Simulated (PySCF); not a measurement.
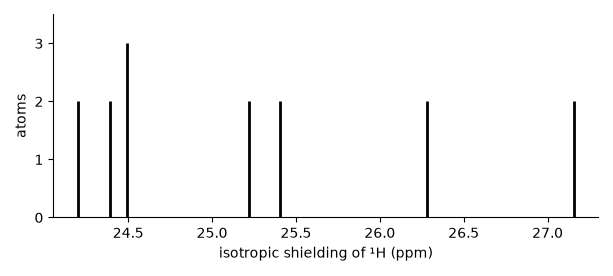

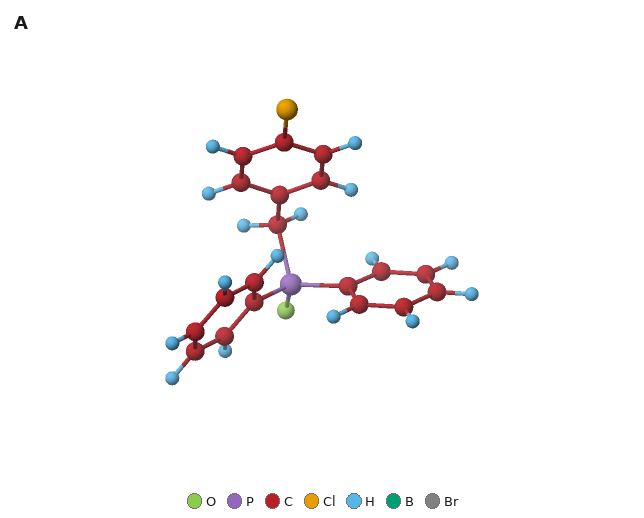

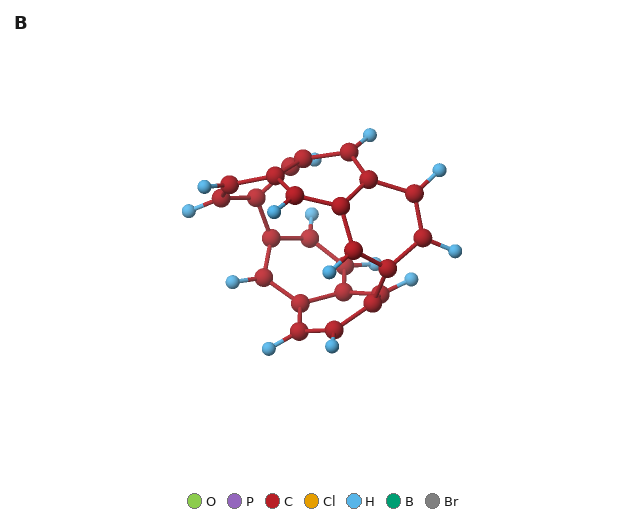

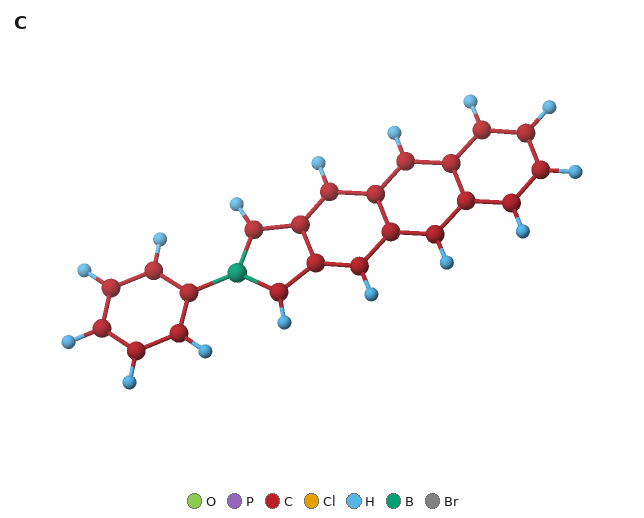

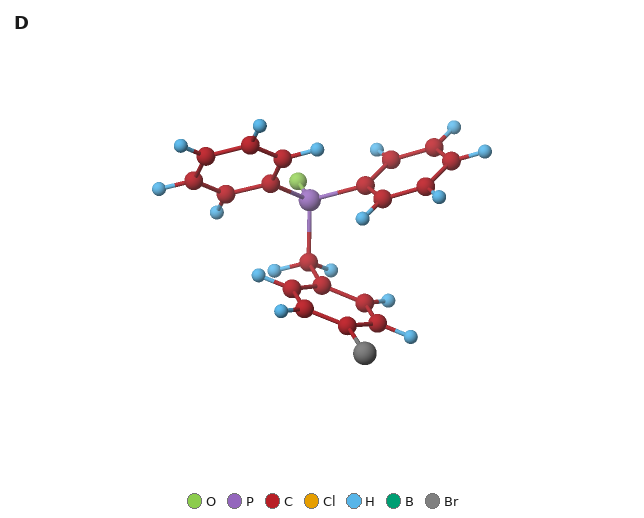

The sticks are computed shieldings of one of the molecules, for one fixed geometry (GFN2-xTB) without averaging over rotations. Low shielding means a high chemical shift. Method: GIAO KT3/pcSseg-1 NMR shielding, non-relativistic, gas phase (PySCF 2.14.0).

Question: Match the spectrum to a structure.

Answer: C, `C1=c2cc3cc4ccccc4cc3cc2=CB1c1ccccc1`. Its 15 H atoms give lines at 24.20 (2 atoms), 24.39 (2 atoms), 24.49 (3 atoms), 25.22 (2 atoms), 25.41 (2 atoms), 26.28 (2 atoms), 27.16 (2 atoms) ppm.

The geometry is semi-empirical. Around B, Br, P such bond lengths and angles can be off by a tenth of an ångström or more and by several degrees, and values that hang on the shape move with them.

Time and hardware: 4 timed runs behind this (KT3/pcSseg-1 NMR shielding; inputs of 38 atoms) took 28 to 67 s of wall time each, on 1 to 2 threads of various AMD EPYC and Arm Neoverse processors. The hosts were shared with other jobs.
